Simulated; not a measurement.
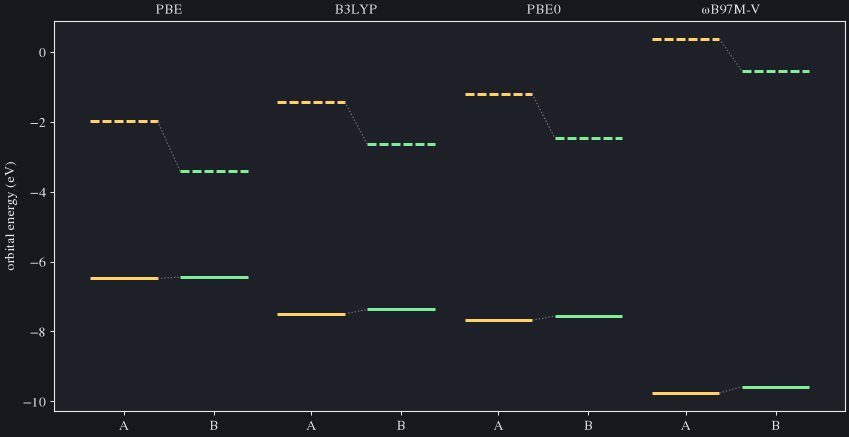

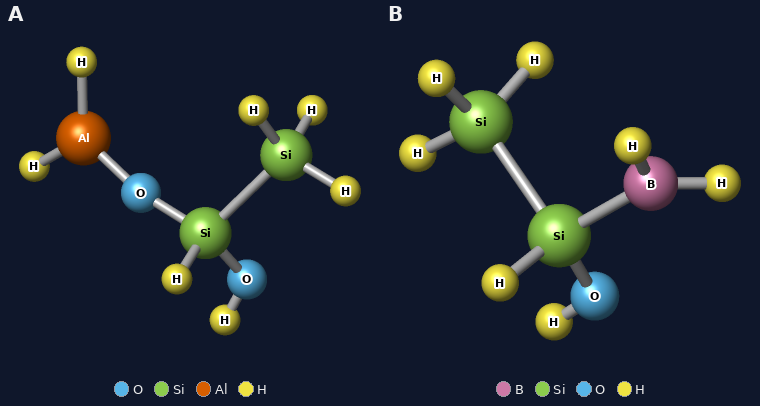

One change: A, AlSi₂H₇O₂ (SMILES O[Si@@H]([SiH3])[O][AlH2]), becomes B, BSi₂H₇O (SMILES B[Si@H](O)[SiH3]). AlH₂O (bound through O) on Si is replaced by BH₂. HOMO (solid) and LUMO (dashed) computed in def2-TZVPP at PBE0-D4/def2-TZVP geometries, both minima by their frequencies, gas phase. Empty levels above zero depend strongly on the basis.

Question: What does the change do to HOMO and LUMO?

Answer: PBE: the HOMO rises by 0.04 eV, the LUMO falls by 1.42 eV, and the separation goes from 4.50 to 3.04 eV. B3LYP: the HOMO rises by 0.12 eV, the LUMO falls by 1.21 eV, and the separation goes from 6.06 to 4.72 eV. PBE0: the HOMO rises by 0.12 eV, the LUMO falls by 1.25 eV, and the separation goes from 6.47 to 5.10 eV. ωB97M-V: the HOMO rises by 0.18 eV, the LUMO falls by 0.92 eV, and the separation goes from 10.13 to 9.03 eV.

Question: Do the functionals agree on the effect?

Answer: They agree on the direction for both levels; the HOMO shift lies between 0.04 and 0.18 eV and the LUMO shift between −1.42 and −0.92 eV, while the separations themselves differ by up to 6.0 eV between functionals.

Known limits of this run: one conformer of each flexible molecule.
